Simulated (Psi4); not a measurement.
**CH3F3Si (methyltrifluorosilane) at M06-L/6-31G(d) (spherical functions)**

What is the energy change on altering one bond length of CH3F3Si (methyltrifluorosilane) at M06-L/6-31G* (spherical functions)? 

The calculation is run with Psi4 1.11.

1 further run of the same task is left out (set aside as unsound or not needed).

### Step 1. The system as given

The species is CH3F3Si (8 atoms), meant as a singlet with charge 0. As SMILES, `C[Si](F)(F)F`. Geometry: relaxed at PBE0-D4/def2-TZVP.

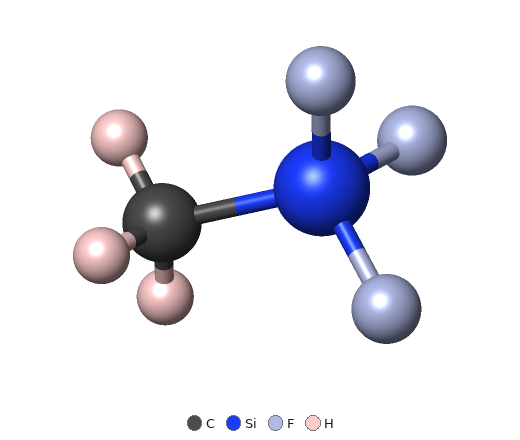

Viewed from a chosen angle; carbon dark grey, silicon blue, fluorine light blue, hydrogen pink.

### Step 2. Energy and forces at M06-L/6-31G(d) (spherical functions)

Contents of run_ase.py:

```python
import numpy as np
from ase.calculators.psi4 import Psi4
from ase import Atoms

a = Atoms(['C', 'Si', 'F', 'F', 'F', 'H', 'H', 'H'], positions=[
    [-0.805300, -0.182700, 0.524000],
    [0.702800, 0.141500, -0.456400],
    [1.973400, -0.547200, 0.179200],
    [0.569400, -0.403000, -1.932400],
    [1.014000, 1.686000, -0.557800],
    [-1.002200, -1.255200, 0.579500],
    [-0.690300, 0.199900, 1.540100],
    [-1.669800, 0.303700, 0.067900],
])
calc = Psi4(atoms=a, method='m06-l', basis='6-31G*', memory='1600MB', num_threads=1, charge=0, multiplicity=1, label='calc')
calc.psi4.set_options({'puream': True, 'e_convergence': 1e-09, 'd_convergence': 1e-08, 'scf_type': 'pk', 'dft_radial_points': 99, 'dft_spherical_points': 590})
a.calc = calc

forces = a.get_forces()
print(f'energy: {a.get_potential_energy():.6f} eV')
print('forces / eV A^-1')
print(np.round(forces, 5))
```

Started as:

```sh
python run_ase.py
```

calc.dat:

```text
[...]
  Running in c1 symmetry.
[...]
  Nuclear repulsion =  263.834403530790382
[...]
  Multiplicity = 1
[...]
  Nalpha       = 25
  Nbeta        = 25
[...]
    Number of basis functions: 80
[...]
   @RKS iter   1:  -628.81532363175700   -3.81641e-01   9.96662e-03 DIIS/ADIIS
[...]
   @RKS iter  11:  -629.07070169675512   -3.06954e-12   3.79386e-09 DIIS
[...]
    Orbital Energies [Eh]
    ---------------------
    Doubly Occupied:
       1A    -65.930409     2A    -24.512157     3A    -24.512122
       4A    -24.512109     5A    -10.065431     6A     -5.336513
       7A     -3.647680     8A     -3.647679     9A     -3.643237
      10A     -1.197325    11A     -1.172444    12A     -1.172422
      13A     -0.697277    14A     -0.528274    15A     -0.461784
      16A     -0.461769    17A     -0.432933    18A     -0.404764
      19A     -0.404761    20A     -0.401726    21A     -0.401715
      22A     -0.372849    23A     -0.372835    24A     -0.364619
      25A     -0.331686
[...]
  @RKS Final Energy:  -629.07070169675512
   => Energetics <=
    Nuclear Repulsion Energy =            263.8344035307903823
    One-Electron Energy =               -1398.0746490643373363
    Two-Electron Energy =                 564.2693115038470069
    DFT Exchange-Correlation Energy =     -59.0997676670552892
    Empirical Dispersion Energy =           0.0000000000000000
    VV10 Nonlocal Energy =                  0.0000000000000000
    Total Energy =                       -629.0707016967551226
[...]
 Multipole Moments:
 ------------------------------------------------------------------------------------
     Multipole            Electronic (a.u.)      Nuclear  (a.u.)        Total (a.u.)
 ------------------------------------------------------------------------------------
 L = 1.  Multiply by 2.5417464519 to convert [e a0] to [Debye]
 Dipole X            :          5.7493862           -6.4951306           -0.7457444
 Dipole Y            :          1.2360060           -1.3962588           -0.1602528
 Dipole Z            :         -3.7377945            4.2228542            0.4850598
 Magnitude           :                                                    0.9039351
[...]
  -Total Gradient:
     Atom            X                  Y                   Z
    ------   -----------------  -----------------  -----------------
       1       -0.001388571407    -0.000262605223     0.000852461379
       2        0.007388873359     0.001614640474    -0.004758992083
       3       -0.009232379337     0.005281128526    -0.005152037871
       4        0.001362388870     0.004160827629     0.010809688589
       5       -0.001821757840    -0.011562267025     0.000503336635
       6        0.001400374493     0.001023778113    -0.000854044190
       7        0.001202526466    -0.000008810141    -0.001544977945
       8        0.001900884392    -0.000080907130    -0.000485456596
[...]
```

The script printed:

```text
energy: -17117.885700 eV
forces / eV A^-1
[[ 7.1400e-02  1.3500e-02 -4.3840e-02]
 [-3.7995e-01 -8.3030e-02  2.4472e-01]
 [ 4.7475e-01 -2.7157e-01  2.6493e-01]
 [-7.0060e-02 -2.1396e-01 -5.5586e-01]
 [ 9.3680e-02  5.9456e-01 -2.5880e-02]
 [-7.2010e-02 -5.2640e-02  4.3920e-02]
 [-6.1840e-02  4.5000e-04  7.9450e-02]
 [-9.7750e-02  4.1600e-03  2.4960e-02]]
```

It took 36 s on 1 thread of Intel Xeon Platinum 8488C (Sapphire Rapids), shared host; peak memory 1 GiB.

### Step 3. The distorted shape at the same level

Contents of ch3f3si.xyz:

```xyz
8
CH3F3Si
C     -1.821778     0.368259     0.015521
Si    -0.313678     0.692459    -0.964879
F      1.973400    -0.547200     0.179200
F     -0.447078     0.147959    -2.440879
F     -0.002478     2.236959    -1.066279
H     -2.018678    -0.704241     0.071021
H     -1.706778     0.750859     1.031621
H     -2.686278     0.854659    -0.440579
```

Contents of job.py:

```python
import psi4

psi4.set_memory('1600 MB')
psi4.set_num_threads(1)
psi4.set_output_file('ch3f3si.out', False)

with open('ch3f3si.xyz') as f:
    atoms = ''.join(f.readlines()[2:])
geom = psi4.geometry('0 1\n' + atoms + 'symmetry c1\nno_reorient\nno_com')

options = {'basis': '6-31G*', 'puream': True, 'e_convergence': 1e-09, 'd_convergence': 1e-08, 'scf_type': 'pk', 'dft_radial_points': 99, 'dft_spherical_points': 590}
psi4.set_options(options)

E = psi4.gradient("m06-l", molecule=geom)
print('gradient / Eh bohr^-1')
print(E.np.round(6))
```

Started as:

```sh
python job.py
```

ch3f3si.out, cut to the lines that bear on the results:

```text
[...]
  Running in c1 symmetry.
[...]
  Nuclear repulsion =  231.088403406330514
[...]
  Multiplicity = 1
[...]
  Nalpha       = 25
  Nbeta        = 25
[...]
    Number of basis functions: 80
[...]
   @RKS iter   1:  -628.50799956307071   -4.52914e-01   1.13440e-02 ADIIS/DIIS
[...]
   @RKS iter  17:  -628.87762367279015   -7.95808e-13   1.75726e-09 DIIS
[...]
  @RKS Final Energy:  -628.87762367279015
   => Energetics <=
    Nuclear Repulsion Energy =            231.0884034063305137
    One-Electron Energy =               -1332.2650063560390663
    Two-Electron Energy =                 531.2028293077030412
    DFT Exchange-Correlation Energy =     -58.9038500307847173
    Empirical Dispersion Energy =           0.0000000000000000
    VV10 Nonlocal Energy =                  0.0000000000000000
    Total Energy =                       -628.8776236727901505
[...]
 Multipole Moments:
 ------------------------------------------------------------------------------------
     Multipole            Electronic (a.u.)      Nuclear  (a.u.)        Total (a.u.)
 ------------------------------------------------------------------------------------
 L = 1.  Multiply by 2.5417464519 to convert [e a0] to [Debye]
 Dipole X            :         12.8765411          -15.1542769           -2.2777359
 Dipole Y            :        -54.8982012           55.4534821            0.5552809
 Dipole Z            :         80.5935609          -80.7002610           -0.1067000
 Magnitude           :                                                    2.3468708
[...]
  -Total Gradient:
     Atom            X                  Y                   Z
    ------   -----------------  -----------------  -----------------
       1       -0.001771891958     0.007288519610    -0.010488803091
       2       -0.033889287219     0.019258336541    -0.018191141909
       3        0.048338645207    -0.025914320111     0.023744067844
       4       -0.004905146331     0.006279903292     0.004534047805
       5       -0.007282945661    -0.004895456372    -0.002786912317
       6        0.000095125856     0.000785016129    -0.000624862156
       7        0.000003886513     0.000247806181    -0.000992639504
       8       -0.000576752473    -0.002610487949     0.004135125660
[...]
```

On the terminal:

```text
gradient / Eh bohr^-1
[[-1.7720e-03  7.2890e-03 -1.0489e-02]
 [-3.3889e-02  1.9258e-02 -1.8191e-02]
 [ 4.8339e-02 -2.5914e-02  2.3744e-02]
 [-4.9050e-03  6.2800e-03  4.5340e-03]
 [-7.2830e-03 -4.8950e-03 -2.7870e-03]
 [ 9.5000e-05  7.8500e-04 -6.2500e-04]
 [ 4.0000e-06  2.4800e-04 -9.9300e-04]
 [-5.7700e-04 -2.6100e-03  4.1350e-03]]
```

It took 40 s on 1 thread of Intel Xeon Platinum 8488C (Sapphire Rapids), shared host; peak memory 0.94 GiB.

### Step 4. Results

Level: M06-L/6-31G* (spherical functions).

| quantity | value |
| --- | --- |
| first shape: total energy | -629.07070 Eh |
| first shape: dipole moment | 2.30 D |
| first shape: HOMO energy | -9.03 eV |
| first shape: LUMO energy | 1.54 eV |
| first shape: HOMO–LUMO gap | 10.57 eV |
| first shape: largest force on an atom | 0.608 eV/Å |
| distorted shape: total energy | -628.87762 Eh |
| distorted shape: dipole moment | 5.97 D |
| distorted shape: HOMO energy | -5.93 eV |
| distorted shape: LUMO energy | -4.18 eV |
| distorted shape: HOMO–LUMO gap | 1.75 eV |
| distorted shape: largest force on an atom | 3.073 eV/Å |
| energy change with the Si2–F3 bond stretched from 1.579 to 2.842 Å | 5.254 eV |

**Reading.** One bond (distorted shape) is far stretched, which a spin-restricted single reference describes badly; a broken-symmetry solution may lie lower. With the Si2–F3 bond stretched from 1.579 to 2.842 Å the energy rises by 5.25 eV (507 kJ/mol). The first shape isn't relaxed at this level, so the change isn't measured from a minimum. A restricted reference can't describe the breaking bond well at this length. The largest force (first shape) is 0.61 eV/Å: the shape isn't a stationary point for this species at this level.
